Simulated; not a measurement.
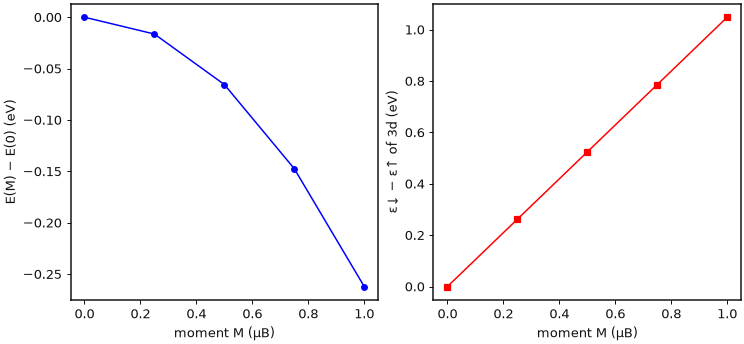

For Cu²⁺ in [Ar] 3d9, the spin moment of the 3d shell is fixed at a series of values. All numbers are computed, not measured: scalar-relativistic Kohn-Sham, PBE, spin-polarised, spherical densities, point nucleus (the in-house radial solver). The plot shows the energy and the exchange splitting.

Describe both curves.

Answer. The energy falls with the moment, to −0.262 eV at M = 1 μB, the largest moment run; with one electron or hole in the shell the exact energy would hardly depend on M, so most of the fall is the functional's fractional-spin error. A fit E = −I M²/4 gives an exchange integral I of about 1.0 eV, and the exchange splitting grows nearly in proportion to M, to 1.05 eV (1.0 eV per μB).

Time and hardware: 5 timed runs behind this took 0.2 to 0.21 s of wall time each (median 0.21 s), on one thread (processor not recorded).
